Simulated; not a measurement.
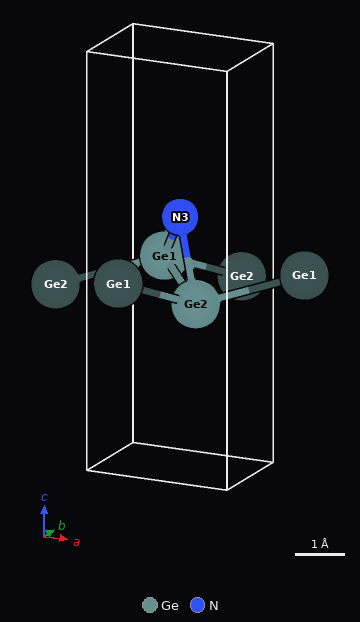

The input geometry (ball-and-stick view of the cell of the calculation, with the vacuum cut short, seen slightly off an axis; neighbours outside the cell are drawn fainter; atoms are numbered from 1 in the order of the input). An atom can appear more than once, as a periodic image.

Geometry relaxation, with input and output: Ge2N (part 1 of 3)

- system: Ge2N (slab, 3 atoms in the cell)
- method: DFT PBE+D3(BJ), scalar-relativistic, plane waves, PAW, PAW set soft_1, spin-polarised

The input holds or restrains some coordinates. Forces given for the steps count only the free coordinates. Figures and captions count atoms from 1; the log counts them from 0 in places.

**The input**
```yaml
crystal:
  lattice:
    - [4.0226895311, 0.0, 0.0]
    - [-2.0113447656, 3.4837513255, 0.0]
    - [0.0, 0.0, 16.1842610258]
  atoms:
    - { symbol: Ge, position: [0.3333333333, 0.6666666667, 0.2894331115] }
    - { symbol: Ge, position: [0.6666666667, 0.3333333333, 0.2471537004] }
    - { symbol: "N", position: [0.5555555556, 1.3333333333, 0.3574232955], spin: 3.0 }
basis:
  ecutwfc: 420
kpoints:
  mp_grid: { grid: [9, 9, 1] }
hamiltonian:
  xc: pbe
  pseudopotentials: { kind: paw, paw: { folder: soft_1 } }
  dispersion: d3bj
scf:
  occupations: { method: gaussian, width: 0.1 }
output:
  forces: true
  eigenvalues: true
  populations: true
magnetization:
  spin_polarized: true
relax:
  adjacent_minimum: "off"
  f_tol: 0.025
  max_steps: 16
  constraints: [{ sites: [0, 1] }, { sites: [2], fix: xy }]
efield:
  axis: 3
  dipole_correction: true
  ramp_width: 0.04
```

Run as:
```bash
dft run input.yaml --threads 1 --pin off --max-ram 3072MiB --backend cpu --events-out ev --progress --plain --runs-dir out
```

**Log**
```
Engine: dft, aarch64-unknown-linux-gnu
Pseudopotentials: kind: paw
Pseudopotential: Ge, paw, valence charge 14, recommended cutoff 420 eV (normal), [file]
Pseudopotential: N, paw, valence charge 5, recommended cutoff 420 eV (normal), [file]
Functional definition: PBE
  parameter kappa = 0.804
  parameter beta = 0.06672455060314922
  exchange = pbe_x(kappa = kappa, mu = beta*pi^2/3)
  correlation = pbe_c(beta = beta)
Crystal: 3 atoms, lattice volume = 226.807 Å³
Basis set: ecut = 420 eV, 4447 PW (Γ), exchange–correlation on 54×54×240 points (8 copies of the dense FFT grid, shifted against one another)
Bands: 22, of which v1, the nominal top of the filled ones, is band 17 counted from 1 (16 counted from 0)
Symmetry: 1 space group operations
k-points: 41 of 81 (time reversal used)
Non-local potential: Ge, projectors of the file, l = 0: 2, l = 1: 2, l = 2: 3, l = 3: 1
Non-local potential: N, projectors of the file, l = 0: 2, l = 1: 2, l = 2: 1
PAW form: soft (Blöchl's): semilocal exchange-correlation on the pseudo side does not see the compensation charge
PAW one-centre angular grid: Ge, 590 points (default); XC on 64 Gauss nodes
PAW one-centre angular grid: N, 110 points (default); XC on 64 Gauss nodes
Initial density: superposition of atomic densities (neutral atoms: chi_scale 0, normalization atom)
Starting moments: Σ|m| = 3 μB on 1 of 3 sites
Initial wavefunctions: pseudopotential atomic-orbital guess
Functional: x = pbe(κ = 0.804, μ = 0.2195149727645171), c = pbe(β = 0.06672455060314922)
SCF iter   1: F=—  HF=-8969.624151 eV  |F-HF|=—  |Δ(HF+E_count)|=         —  Δρ=5.05e-2 (↑1.48e-2 ↓5.05e-2)  dr2=7.94e0  dr2_m=1.93e0  M=0.919 μB ∫|m|=1.325 μB  β_m=0.30  ethr=3.10e-3  p=0.000 e·Å  D=1.14e-6 V/Å  ΔV_dip=-0.00 eV  dr2_dipole=6.63e-1  V_vac-E_F(+/−)=6.59/6.59 eV  ⟨swp⟩=6.9  Hψ=9388  notcnv=0
efield: sawtooth ramp at fractional position 0.7823 (placed from the atoms, in the widest stretch of the axis that holds none; the zero of the levels goes with the place), width 0.0400; the density the first Hamiltonian is built on has a dipole p = 0.000 e·Å; the dipole correction subtracts the counter field D = 1.14e-6 V/Å, which shifts the + side's vacuum level by -0.00 eV against the − side's; the planar-averaged density in the ramp window peaks in size at 1.1e-6 e/Å³
preconditioner: auto → Resta (q_TF=auto, 1.979 Å⁻¹)  ε∞=1.4  [insulator: Δε(μ)=0.114 eV  Ē_g=21.212 eV  σ=0.100 eV  W_gap=0.53  n_scr=40 (ndim 8)  ℏωp=14.2 eV  f_vac=0.679  D(μ)=0.65/eV (n_scr^D=2)  ε∞_Penn≈1.4  vacuum switching on, ρ_ref=3.3e-2 e/Å³]
spin=Collinear: Resta preconditioning applied to the charge; magnetization (m = ρ↑ − ρ↓) channel mixes plain (no charge-response kernel on spin).
SCF iter   2: F=—  HF=-8969.977312 eV  |F-HF|=—  |Δ(HF+E_count)|=   3.53e-1  Δρ=3.44e-2 (↑3.44e-2 ↓1.29e-2)  dr2=5.94e0  dr2_m=8.91e-1  M=1.022 μB ∫|m|=1.457 μB  β_m=0.30  ethr=3.10e-3  p=-0.290 e·Å  D=-2.32e-1 V/Å  ΔV_dip=3.75 eV  dr2_dipole=9.99e-1  V_vac-E_F(+/−)=7.73/3.99 eV  ⟨swp⟩=4.5  Hψ=4001  notcnv=0  defer=87  κ⁻¹=1.0e0(r=1)
preconditioner: auto → LDOS  [metal: Δε(μ)=0.011 eV  Ē_g=21.201 eV  σ=0.100 eV  W_gap=0.06  n_scr=40 (ndim 8)  ℏωp=14.2 eV  f_vac=0.686  D(μ)=1.64/eV (n_scr^D=4)]
spin=Collinear: LDOS preconditioning applied to the charge; magnetization (m = ρ↑ − ρ↓) channel mixes plain (no charge-response kernel on spin).
SCF iter   3: F=—  HF=-8969.600508 eV  |F-HF|=—  |Δ(HF+E_count)|=   3.77e-1  Δρ=2.12e-2 (↑1.48e-2 ↓2.12e-2)  dr2=4.40e-1  dr2_m=5.94e-1  M=0.914 μB ∫|m|=1.247 μB  β_m=0.30  ethr=3.10e-3  p=-0.142 e·Å  D=-1.13e-1 V/Å  ΔV_dip=1.83 eV  dr2_dipole=2.01e-3  V_vac-E_F(+/−)=7.21/5.38 eV  ⟨swp⟩=3.1  Hψ=3475  notcnv=0  defer=79  κ⁻¹=1.8e-3(r=2)
SCF iter   4: F=—  HF=-8969.760804 eV  |F-HF|=—  |Δ(HF+E_count)|=   1.60e-1  Δρ=1.60e-2 (↑1.60e-2 ↓1.08e-2)  dr2=2.47e-1  dr2_m=3.59e-1  M=0.887 μB ∫|m|=1.174 μB  β_m=0.30  ethr=1.33e-3  p=-0.183 e·Å  D=-1.46e-1 V/Å  ΔV_dip=2.36 eV  dr2_dipole=3.66e-2  V_vac-E_F(+/−)=7.17/4.81 eV  ⟨swp⟩=3.0  Hψ=2727  notcnv=0  defer=79  κ⁻¹=4.6e-4(r=3)
SCF iter   5: F=—  HF=-8969.849546 eV  |F-HF|=—  |Δ(HF+E_count)|=   8.87e-2  Δρ=1.20e-2 (↑9.77e-3 ↓1.20e-2)  dr2=4.22e-2  dr2_m=2.45e-1  M=0.825 μB ∫|m|=1.065 μB  β_m=0.30  ethr=7.47e-4  p=-0.149 e·Å  D=-1.19e-1 V/Å  ΔV_dip=1.92 eV  dr2_dipole=3.31e-3  V_vac-E_F(+/−)=6.99/5.07 eV  ⟨swp⟩=2.5  Hψ=2690  notcnv=0  defer=86  κ⁻¹=1.2e-4(r=4)
SCF iter   6: F=—  HF=-8969.922835 eV  |F-HF|=—  |Δ(HF+E_count)|=   7.33e-2  Δρ=9.02e-3 (↑9.02e-3 ↓8.48e-3)  dr2=2.33e-3  dr2_m=1.59e-1  M=0.797 μB ∫|m|=1.001 μB  β_m=0.30  ethr=1.28e-4  p=-0.160 e·Å  D=-1.27e-1 V/Å  ΔV_dip=2.06 eV  dr2_dipole=2.79e-4  V_vac-E_F(+/−)=7.01/4.94 eV  ⟨swp⟩=1.6  Hψ=2376  notcnv=0  defer=85  κ⁻¹=1.9e-5(r=5)
SCF iter   7: F=—  HF=-8969.972101 eV  |F-HF|=—  |Δ(HF+E_count)|=   4.93e-2  Δρ=7.67e-3 (↑6.78e-3 ↓7.67e-3)  dr2=6.51e-3  dr2_m=1.08e-1  M=0.767 μB ∫|m|=0.938 μB  β_m=0.30  ethr=7.05e-6  p=-0.154 e·Å  D=-1.23e-1 V/Å  ΔV_dip=1.99 eV  dr2_dipole=6.55e-4  V_vac-E_F(+/−)=6.98/4.99 eV  ⟨swp⟩=2.4  Hψ=2383  notcnv=0  defer=85  κ⁻¹=1.6e-6(r=6)
SCF iter   8: F=—  HF=-8970.004484 eV  |F-HF|=—  |Δ(HF+E_count)|=   3.24e-2  Δρ=6.09e-3 (↑5.82e-3 ↓6.09e-3)  dr2=8.99e-4  dr2_m=7.38e-2  M=0.743 μB ∫|m|=0.887 μB  β_m=1.17  ethr=7.05e-6  p=-0.156 e·Å  D=-1.25e-1 V/Å  ΔV_dip=2.02 eV  dr2_dipole=1.18e-4  V_vac-E_F(+/−)=6.99/4.97 eV  ⟨swp⟩=2.2  Hψ=2311  notcnv=0  defer=85
Mixer restart at iter 8: flushing history
spin-set hold released at iteration 8 (site moments contracting): the magnetisation degrees of freedom join the quasi-Newton model from the next iteration; the mixer history was flushed
SCF iter   9: F=—  HF=-8970.056065 eV  |F-HF|=—  |Δ(HF+E_count)|=   5.16e-2  Δρ=2.53e-3 (↑1.86e-3 ↓2.53e-3)  dr2=6.90e-3  dr2_m=9.67e-3  M=0.646 μB ∫|m|=0.725 μB  β_m=0.39  ethr=2.72e-6  p=-0.157 e·Å  D=-1.25e-1 V/Å  ΔV_dip=2.03 eV  dr2_dipole=7.94e-4  V_vac-E_F(+/−)=6.99/4.96 eV  ⟨swp⟩=3.1  Hψ=3307  notcnv=0  defer=85
density mixer auto → msr1: a metal under ldos (density of states about μ 0.73 of a free-electron gas's, 40 screened modes)
SCF iter  10: F=—  HF=-8970.071677 eV  |F-HF|=—  |Δ(HF+E_count)|=   1.56e-2  Δρ=1.79e-3 (↑1.22e-3 ↓1.79e-3)  dr2=5.42e-3  dr2_m=4.43e-3  M=0.583 μB ∫|m|=0.640 μB  β_m=0.69  ethr=2.72e-6  p=-0.159 e·Å  D=-1.27e-1 V/Å  ΔV_dip=2.05 eV  dr2_dipole=6.19e-4  V_vac-E_F(+/−)=7.00/4.95 eV  ⟨swp⟩=2.9  Hψ=2879  notcnv=0  defer=84
SCF iter  11: F=—  HF=-8970.093172 eV  |F-HF|=—  |Δ(HF+E_count)|=   2.15e-2  Δρ=8.34e-4 (↑8.34e-4 ↓6.29e-4)  dr2=2.05e-4  dr2_m=1.07e-3  M=0.409 μB ∫|m|=0.437 μB  β_m=0.85  ethr=2.72e-6  p=-0.163 e·Å  D=-1.30e-1 V/Å  ΔV_dip=2.11 eV  dr2_dipole=5.07e-7  V_vac-E_F(+/−)=7.03/4.92 eV  ⟨swp⟩=3.5  Hψ=4256  notcnv=0  defer=84
SCF iter  12: F=—  HF=-8970.095132 eV  |F-HF|=—  |Δ(HF+E_count)|=   1.96e-3  Δρ=4.86e-4 (↑4.86e-4 ↓4.13e-4)  dr2=1.16e-4  dr2_m=4.04e-4  M=0.366 μB ∫|m|=0.391 μB  β_m=0.92  ethr=6.21e-7  p=-0.163 e·Å  D=-1.30e-1 V/Å  ΔV_dip=2.11 eV  dr2_dipole=2.72e-6  V_vac-E_F(+/−)=7.03/4.92 eV  ⟨swp⟩=3.0  Hψ=3665  notcnv=0  defer=83
SCF iter  13: F=—  HF=-8970.096424 eV  |F-HF|=—  |Δ(HF+E_count)|=   1.29e-3  Δρ=3.35e-4 (↑3.35e-4 ↓2.10e-4)  dr2=1.47e-4  dr2_m=1.33e-4  M=0.301 μB ∫|m|=0.321 μB  β_m=0.91  ethr=3.52e-7  p=-0.163 e·Å  D=-1.30e-1 V/Å  ΔV_dip=2.10 eV  dr2_dipole=7.75e-7  V_vac-E_F(+/−)=7.03/4.92 eV  ⟨swp⟩=3.0  Hψ=3589  notcnv=0  defer=83
SCF iter  14: F=—  HF=-8970.096913 eV  |F-HF|=—  |Δ(HF+E_count)|=   4.90e-4  Δρ=2.20e-4 (↑2.20e-4 ↓1.62e-4)  dr2=5.36e-5  dr2_m=6.97e-5  M=0.250 μB ∫|m|=0.267 μB  β_m=0.95  ethr=3.52e-7  p=-0.163 e·Å  D=-1.30e-1 V/Å  ΔV_dip=2.11 eV  dr2_dipole=4.35e-6  V_vac-E_F(+/−)=7.03/4.92 eV  ⟨swp⟩=2.9  Hψ=3281  notcnv=0  defer=85
SCF iter  15: F=—  HF=-8970.097276 eV  |F-HF|=—  |Δ(HF+E_count)|=   3.62e-4  Δρ=1.46e-4 (↑1.46e-4 ↓1.25e-4)  dr2=3.87e-5  dr2_m=3.45e-5  M=0.195 μB ∫|m|=0.208 μB  β_m=0.96  ethr=1.62e-7  p=-0.163 e·Å  D=-1.30e-1 V/Å  ΔV_dip=2.11 eV  dr2_dipole=4.09e-6  V_vac-E_F(+/−)=7.02/4.92 eV  ⟨swp⟩=3.0  Hψ=3664  notcnv=0  defer=85
SCF iter  16: F=—  HF=-8970.097596 eV  |F-HF|=—  |Δ(HF+E_count)|=   3.20e-4  Δρ=1.12e-4 (↑9.20e-5 ↓1.12e-4)  dr2=4.38e-5  dr2_m=1.51e-5  M=0.114 μB ∫|m|=0.122 μB  β_m=0.99  ethr=1.17e-7  p=-0.163 e·Å  D=-1.30e-1 V/Å  ΔV_dip=2.10 eV  dr2_dipole=1.10e-6  V_vac-E_F(+/−)=7.02/4.92 eV  ⟨swp⟩=3.0  Hψ=3653  notcnv=0  defer=85
SCF iter  17: F=—  HF=-8970.097644 eV  |F-HF|=—  |Δ(HF+E_count)|=   4.84e-5  Δρ=7.49e-5 (↑6.11e-5 ↓7.49e-5)  dr2=1.34e-5  dr2_m=7.32e-6  M=0.095 μB ∫|m|=0.102 μB  β_m=0.99  ethr=4.73e-8  p=-0.163 e·Å  D=-1.30e-1 V/Å  ΔV_dip=2.10 eV  dr2_dipole=2.00e-7  V_vac-E_F(+/−)=7.02/4.92 eV  ⟨swp⟩=11.7  Hψ=10301  notcnv=0
SCF iter  18: F=—  HF=-8970.097720 eV  |F-HF|=—  |Δ(HF+E_count)|=   7.55e-5  Δρ=4.97e-5 (↑4.97e-5 ↓4.26e-5)  dr2=6.89e-6  dr2_m=3.10e-6  M=0.062 μB ∫|m|=0.066 μB  β_m=0.75  ethr=4.06e-8  p=-0.163 e·Å  D=-1.30e-1 V/Å  ΔV_dip=2.10 eV  dr2_dipole=5.41e-8  V_vac-E_F(+/−)=7.02/4.92 eV  ⟨swp⟩=8.9  Hψ=8736  notcnv=0
SCF iter  19: F=—  HF=-8970.097767 eV  |F-HF|=—  |Δ(HF+E_count)|=   4.72e-5  Δρ=4.27e-5 (↑4.27e-5 ↓2.89e-5)  dr2=7.90e-6  dr2_m=7.71e-7  M=0.022 μB ∫|m|=0.023 μB  β_m=0.91  ethr=2.09e-8  p=-0.163 e·Å  D=-1.30e-1 V/Å  ΔV_dip=2.10 eV  dr2_dipole=1.72e-8  V_vac-E_F(+/−)=7.02/4.92 eV  ⟨swp⟩=9.4  Hψ=8923  notcnv=0
SCF iter  20: F=—  HF=-8970.097773 eV  |F-HF|=—  |Δ(HF+E_count)|=   5.68e-6  Δρ=2.50e-5 (↑2.50e-5 ↓1.59e-5)  dr2=2.62e-6  dr2_m=2.40e-7  M=0.008 μB ∫|m|=0.009 μB  β_m=0.96  ethr=2.09e-8  p=-0.163 e·Å  D=-1.30e-1 V/Å  ΔV_dip=2.10 eV  dr2_dipole=2.88e-9  V_vac-E_F(+/−)=7.02/4.92 eV  ⟨swp⟩=7.6  Hψ=7630  notcnv=0
SCF iter  21: F=—  HF=-8970.097773 eV  |F-HF|=—  |Δ(HF+E_count)|=   5.59e-7  Δρ=7.47e-6 (↑7.47e-6 ↓5.62e-6)  dr2=1.59e-7  dr2_m=5.22e-8  M=0.007 μB ∫|m|=0.007 μB  β_m=0.91  ethr=7.94e-9  p=-0.163 e·Å  D=-1.30e-1 V/Å  ΔV_dip=2.10 eV  dr2_dipole=5.65e-11  V_vac-E_F(+/−)=7.02/4.92 eV  ⟨swp⟩=5.8  Hψ=6304  notcnv=0
SCF iter  22: F=—  HF=-8970.097774 eV  |F-HF|=—  |Δ(HF+E_count)|=   5.18e-7  Δρ=3.88e-6 (↑3.88e-6 ↓3.46e-6)  dr2=5.53e-8  dr2_m=1.46e-8  M=0.003 μB ∫|m|=0.003 μB  β_m=0.86  ethr=4.81e-10  p=-0.163 e·Å  D=-1.30e-1 V/Å  ΔV_dip=2.10 eV  dr2_dipole=1.33e-11  V_vac-E_F(+/−)=7.02/4.92 eV  ⟨swp⟩=5.7  Hψ=5968  notcnv=0
SCF iter  23: F=-8970.097774 eV  HF=-8970.097774 eV  |F-HF|=7.93e-10  |Δ(HF+E_count)|=   1.70e-7  Δρ=1.26e-6 (↑1.22e-6 ↓1.26e-6)  dr2=3.87e-9  dr2_m=2.48e-9  M=0.000 μB ∫|m|=0.000 μB  ethr=1.67e-10  p=-0.163 e·Å  D=-1.30e-1 V/Å  ΔV_dip=2.10 eV  dr2_dipole=8.93e-11  V_vac-E_F(+/−)=7.02/4.92 eV  ⟨swp⟩=5.5  Hψ=5800  notcnv=0
WARN: the starting moments were not kept: the SCF closed with an absolute magnetisation of 2.4e-4 μB, where they sum to 3 μB in size (1 site). That is at most 0.1 of that sum. Measured as dr2_m measures the in/out step, that magnetisation stands 2.6e-8 eV from none, at or under the dr2_threshold of 1.6e-5 eV: it is no larger than a step whose dr2_m would equal this threshold. The system may hold no moment; this SCF shows only that its start led to no more than that. To try another start: raise the starting moments (crystal.atoms[].spin, magnetization.per_species, magnetization.initial_magnetization, or on a non-collinear deck that types none of these the spinor_matrix: blocks that start its atoms; where the total moment is fixed, keep their sum and leave initial_magnetization as it is; typed ones take the place of any that the run laid by itself, positive ones on a crystal's lanthanoids without a Hubbard term where scf.initial_density.shell_occupations: [] is typed) or, if the notice of its spin-set hold's release reads "site moments contracting" or "site moments show no strong build", lengthen the hold (scf.mixing.spin_hold: { on: { confirm: 4 } }). Each may lead to a state that holds a moment. A second SCF, from the converged charge density, with the starting moments and any scf.initial_density.shell_occupations laid on it anew, would have followed, and was not run: the deck does not ask for one (magnetization.retry_lost_moments is false, the default). To let it run, set magnetization.retry_lost_moments: true and run the deck again, where that key's refused combinations let it; where memory then withholds it, that run's warning says so.
SCF 1 converged in 23 iterations: F = -8970.097774 eV  dr2 = 3.87e-9
  greatest PAW one-centre occupation: 0.998 electrons in one spin orbital (limit 2), on the Ge atom at site 1 (counted from 0), in its partial waves of l = 2
relax step   1: F+E_penalty+E_count = -8970.09777411 eV  Δ(F+E_penalty+E_count) = +0.000e0 eV  max|allowed force component| = 2.187e-1 eV/Å  Δτ_max = 0.0000 Å  (23 SCF iters, dr2 threshold 1.56e-5 eV, accepted)
Initial density: handed on by an earlier stage of this run
Starting moments: Σ|m| = 3 μB on 1 of 3 sites; this step starts from the density that it was given
Initial wavefunctions: those handed on with the density
iter 1 solved again at ethr=2.50e-6 eV; its pass at ethr=3.10e-3 eV (dr2=8.26e-4 eV) is discarded
```

Cost: the PBE+D3(BJ) relaxation behind this (3 atoms in its input) took 4.3 min of wall time on one thread of Arm Neoverse V1, with a peak memory of 0.64 GiB. The host was shared, and the program was a development build.
